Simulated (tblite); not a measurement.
## Geometry relaxation, with input and output: C3H7FSi (charge +1) (part 2 of 2)

C3H7FSi, charge +1, multiplicity 2, SMILES [CH2+][CH]C[SiH2]F; GFN2-xTB geometry optimisation, gas phase (tblite 0.8.0). It belongs to a series of runs on one base structure; here: electron removed.

Geometry of the input (Å):
```
C  -1.6485  0.6677  0.5694
C  -0.8179  -0.5423  0.7121
C  0.0618  -0.6413  -0.5142
Si 1.6566  0.2956  -0.2405
F  2.6185  -0.6574  0.8195
H  -2.7350  0.5314  0.6585
H  -1.2557  1.6628  0.3751
H  -1.3996  -1.4480  0.8981
H  -0.4795  -0.1701  -1.3758
H  0.2616  -1.7060  -0.7259
H  1.4394  1.6146  0.3595
H  2.2997  0.3924  -1.5618
```

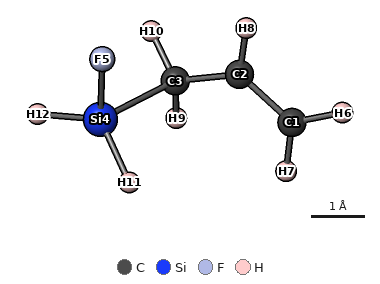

Figure 1. The geometry at step 66 of the log (ball-and-stick view, seen at a tilt; atoms are numbered from 1 in the order of the input).

Trajectory as extended XYZ, continued
```
12
Properties=species:S:1:pos:R:3:forces:R:3 step=39 energy=-435.19477
C    -1.7368    0.6069    0.5641    0.0600  -0.0180  -0.0220
C    -0.9111   -0.4602    0.3989    0.0460   0.0110  -0.0410
C    -0.0490   -0.6061   -0.7328    0.0500  -0.0090  -0.0010
Si    1.7265    0.3060   -0.1633    0.0070  -0.0260   0.0080
F     2.2081   -0.7292    0.9390   -0.0100   0.0210  -0.0250
H    -2.4487    0.6460    1.3700   -0.0850   0.0130   0.0180
H    -1.7057    1.4434   -0.1190   -0.0710   0.0040   0.0320
H    -0.8744   -1.2358    1.1535   -0.0360  -0.0110   0.0220
H    -0.3480   -0.0716   -1.6291   -0.0280   0.0320   0.0330
H     0.2729   -1.6235   -0.9336    0.0170  -0.0050  -0.0140
H     1.3551    1.5374    0.5012    0.0430   0.0270  -0.0190
H     2.5123    0.1861   -1.3749    0.0060  -0.0390   0.0090
12
Properties=species:S:1:pos:R:3:forces:R:3 step=44 energy=-435.19968
C    -1.7417    0.5971    0.5669   -0.0800   0.0030  -0.0040
C    -0.9009   -0.4590    0.4033   -0.0390   0.0080   0.0340
C    -0.0432   -0.5908   -0.7329    0.0030   0.0160   0.0320
Si    1.7314    0.3059   -0.1685    0.0510   0.0020   0.0080
F     2.1871   -0.7345    0.9390    0.0120   0.0070   0.0270
H    -2.4617    0.6366    1.3687    0.0010  -0.0440   0.0050
H    -1.7448    1.4265   -0.1241    0.0030   0.0270  -0.0040
H    -0.8670   -1.2301    1.1636    0.0350  -0.0120  -0.0210
H    -0.3631   -0.0395   -1.6116    0.0260  -0.0180  -0.0160
H     0.2966   -1.6002   -0.9470   -0.0630  -0.0020  -0.0270
H     1.3834    1.5503    0.4858    0.0440   0.0140  -0.0350
H     2.5253    0.1372   -1.3692    0.0050   0.0010   0.0010
12
Properties=species:S:1:pos:R:3:forces:R:3 step=50 energy=-435.20762
C    -1.7848    0.5771    0.5666    0.0220  -0.0470   0.0730
C    -0.9063   -0.4514    0.4167    0.0460   0.0460  -0.0490
C    -0.0375   -0.5572   -0.7152   -0.0390   0.0070  -0.0830
Si    1.7700    0.3019   -0.1732   -0.0560  -0.0260  -0.0160
F     2.1739   -0.7318    0.9603    0.0320   0.0220   0.0500
H    -2.5125    0.5879    1.3625   -0.0130  -0.0330  -0.0090
H    -1.8026    1.4147   -0.1158    0.0040  -0.0310   0.0020
H    -0.8447   -1.2298    1.1681   -0.0360   0.0360   0.0090
H    -0.3610    0.0048   -1.5841    0.0110   0.0800  -0.0450
H     0.2837   -1.5630   -0.9727   -0.0160  -0.0240   0.0880
H     1.4716    1.5863    0.4299    0.0260  -0.0410  -0.0250
H     2.5513    0.0596   -1.3693    0.0190   0.0110   0.0040
12
Properties=species:S:1:pos:R:3:forces:R:3 step=55 energy=-435.21373
C    -1.8155    0.5578    0.5766   -0.0040   0.0310  -0.0220
C    -0.9021   -0.4367    0.4195   -0.0020   0.0090  -0.0040
C    -0.0411   -0.5219   -0.7200    0.0190  -0.0080   0.0140
Si    1.7908    0.2846   -0.1798    0.0120  -0.0170  -0.0110
F     2.1649   -0.7185    0.9920   -0.0060   0.0290   0.0070
H    -2.5496    0.5336    1.3664    0.0080  -0.0040  -0.0050
H    -1.8616    1.3899   -0.1116   -0.0220  -0.0010   0.0400
H    -0.8263   -1.2142    1.1709    0.0190   0.0120  -0.0270
H    -0.3551    0.0624   -1.5802    0.0010  -0.0080   0.0210
H     0.2644   -1.5333   -0.9751    0.0010  -0.0050  -0.0180
H     1.5525    1.6009    0.3756   -0.0280  -0.0240   0.0030
H     2.5800   -0.0053   -1.3604    0.0020  -0.0140   0.0020
12
Properties=species:S:1:pos:R:3:forces:R:3 step=61 energy=-435.21511
C    -1.8235    0.5540    0.5766   -0.0030  -0.0070   0.0190
C    -0.8951   -0.4262    0.4160   -0.0030  -0.0010   0.0130
C    -0.0395   -0.5116   -0.7263    0.0060   0.0130  -0.0030
Si    1.7978    0.2737   -0.1829    0.0120   0.0070  -0.0010
F     2.1486   -0.7088    1.0129    0.0050  -0.0020   0.0050
H    -2.5446    0.5174    1.3779   -0.0010   0.0000  -0.0040
H    -1.9014    1.3816   -0.1123    0.0050   0.0170   0.0000
H    -0.7998   -1.1971    1.1704   -0.0010  -0.0150   0.0120
H    -0.3554    0.0817   -1.5780    0.0010   0.0040  -0.0330
H     0.2570   -1.5231   -0.9912    0.0020  -0.0050  -0.0080
H     1.5603    1.5934    0.3626   -0.0230   0.0060  -0.0060
H     2.5969   -0.0357   -1.3516    0.0010  -0.0160   0.0060
12
Properties=species:S:1:pos:R:3:forces:R:3 step=66 energy=-435.21552
C    -1.8227    0.5564    0.5796    0.0060  -0.0110  -0.0050
C    -0.8964   -0.4255    0.4146    0.0040   0.0010  -0.0100
C    -0.0383   -0.5109   -0.7275   -0.0100  -0.0070  -0.0040
Si    1.8006    0.2741   -0.1840   -0.0150   0.0000   0.0070
F     2.1554   -0.7035    1.0149    0.0010   0.0020  -0.0030
H    -2.5462    0.5163    1.3782   -0.0030  -0.0070   0.0100
H    -1.9000    1.3896   -0.1029    0.0190   0.0030   0.0000
H    -0.8043   -1.2008    1.1660    0.0000   0.0070  -0.0060
H    -0.3509    0.0776   -1.5851   -0.0010   0.0000   0.0160
H     0.2580   -1.5239   -0.9891   -0.0020   0.0090  -0.0010
H     1.5480    1.5915    0.3614   -0.0050   0.0060  -0.0130
H     2.5980   -0.0416   -1.3522    0.0050  -0.0060   0.0100
12
Properties=species:S:1:pos:R:3:forces:R:3 step=72 energy=-435.21600
C    -1.8217    0.5540    0.5824    0.0020   0.0070   0.0000
C    -0.8936   -0.4250    0.4145   -0.0040  -0.0090   0.0010
C    -0.0389   -0.5072   -0.7298    0.0010   0.0000   0.0000
Si    1.7986    0.2726   -0.1835    0.0010   0.0000  -0.0050
F     2.1553   -0.6967    1.0213   -0.0120   0.0100   0.0080
H    -2.5512    0.5044    1.3755    0.0080   0.0070   0.0020
H    -1.8916    1.3944   -0.0924    0.0000  -0.0030   0.0050
H    -0.7985   -1.2003    1.1649   -0.0050  -0.0160  -0.0030
H    -0.3536    0.0864   -1.5826   -0.0020   0.0030  -0.0020
H     0.2538   -1.5190   -0.9983    0.0000  -0.0050  -0.0010
H     1.5383    1.5963    0.3427    0.0060   0.0030  -0.0040
H     2.6044   -0.0606   -1.3407    0.0050   0.0030  -0.0010
12
Properties=species:S:1:pos:R:3:forces:R:3 step=77 energy=-435.21671
C    -1.8141    0.5554    0.5899    0.0340  -0.0310  -0.0020
C    -0.9007   -0.4362    0.4085    0.0370   0.0380  -0.0220
C    -0.0396   -0.5114   -0.7331   -0.0420  -0.0190  -0.0130
Si    1.7942    0.2749   -0.1897    0.0110   0.0110   0.0300
F     2.1454   -0.6701    1.0365   -0.0150   0.0040   0.0000
H    -2.5430    0.5065    1.3835    0.0010   0.0040  -0.0010
H    -1.8698    1.4082   -0.0716    0.0030  -0.0240   0.0130
H    -0.8122   -1.2238    1.1471   -0.0300   0.0010   0.0050
H    -0.3544    0.0878   -1.5834    0.0160  -0.0300   0.0140
H     0.2537   -1.5240   -1.0035   -0.0130   0.0460  -0.0060
H     1.5238    1.6040    0.3200    0.0070  -0.0020  -0.0160
H     2.6178   -0.0720   -1.3302   -0.0090   0.0020  -0.0010
12
Properties=species:S:1:pos:R:3:forces:R:3 step=83 energy=-435.21829
C    -1.7972    0.5440    0.6125   -0.0020   0.0190  -0.0030
C    -0.8964   -0.4518    0.4005   -0.0100  -0.0040   0.0000
C    -0.0468   -0.5047   -0.7495    0.0170   0.0040   0.0020
Si    1.7937    0.2750   -0.1944   -0.0180  -0.0010   0.0030
F     2.0884   -0.6045    1.0931   -0.0040  -0.0070   0.0140
H    -2.5230    0.4868    1.4083    0.0060  -0.0050   0.0010
H    -1.8456    1.4119   -0.0289   -0.0020  -0.0010   0.0090
H    -0.8213   -1.2600    1.1181    0.0130  -0.0010  -0.0110
H    -0.3626    0.1167   -1.5818    0.0030   0.0050  -0.0110
H     0.2384   -1.5081   -1.0511    0.0120  -0.0200   0.0020
H     1.5145    1.6319    0.2274    0.0060   0.0160   0.0010
H     2.6592   -0.1379   -1.2801   -0.0220  -0.0060  -0.0070
12
Properties=species:S:1:pos:R:3:forces:R:3 step=88 energy=-435.21877
C    -1.7861    0.5500    0.6153    0.0010  -0.0200  -0.0020
C    -0.8994   -0.4567    0.3937    0.0110  -0.0040  -0.0030
C    -0.0455   -0.5149   -0.7532   -0.0110  -0.0060  -0.0070
Si    1.7833    0.2798   -0.1896    0.0060   0.0020   0.0060
F     2.0848   -0.5991    1.0976   -0.0110   0.0130  -0.0140
H    -2.5084    0.4961    1.4147    0.0040  -0.0010  -0.0080
H    -1.8261    1.4212   -0.0208   -0.0010   0.0200   0.0000
H    -0.8329   -1.2702    1.1059    0.0080  -0.0040   0.0060
H    -0.3579    0.1021   -1.5908    0.0080  -0.0050   0.0020
H     0.2437   -1.5205   -1.0478   -0.0020   0.0180   0.0070
H     1.4995    1.6375    0.2302    0.0080  -0.0100   0.0000
H     2.6461   -0.1260   -1.2813   -0.0210  -0.0040   0.0120
12
Properties=species:S:1:pos:R:3:forces:R:3 step=94 energy=-435.21913
C    -1.7840    0.5436    0.6224    0.0030  -0.0030   0.0010
C    -0.8974   -0.4604    0.3890    0.0060   0.0050  -0.0030
C    -0.0459   -0.5082   -0.7598   -0.0050  -0.0010  -0.0030
Si    1.7824    0.2797   -0.1897   -0.0030   0.0070  -0.0030
F     2.0590   -0.5726    1.1201   -0.0010   0.0030   0.0070
H    -2.5040    0.4807    1.4229   -0.0040  -0.0040   0.0010
H    -1.8266    1.4240   -0.0016    0.0060   0.0010  -0.0020
H    -0.8274   -1.2803    1.0937   -0.0010   0.0010   0.0020
H    -0.3559    0.1174   -1.5916   -0.0050  -0.0080  -0.0010
H     0.2416   -1.5113   -1.0630   -0.0020   0.0050  -0.0020
H     1.5096    1.6497    0.1933    0.0040   0.0000   0.0090
H     2.6497   -0.1629   -1.2618    0.0020  -0.0050  -0.0060
```

Key numbers

```json
{"quantity": "outcome", "value": "converged"}
{"quantity": "total energy", "value": "−435.2191 eV"}
{"quantity": "hardware", "value": "1 CPU thread, shared host"}
{"quantity": "peak memory", "value": "0.18 GiB"}
```

The GFN2-xTB geometry optimisation behind this (12 atoms in its input) took 0.33 s of wall time on one thread of Arm Neoverse V2. The machine was shared, so the time is rough.
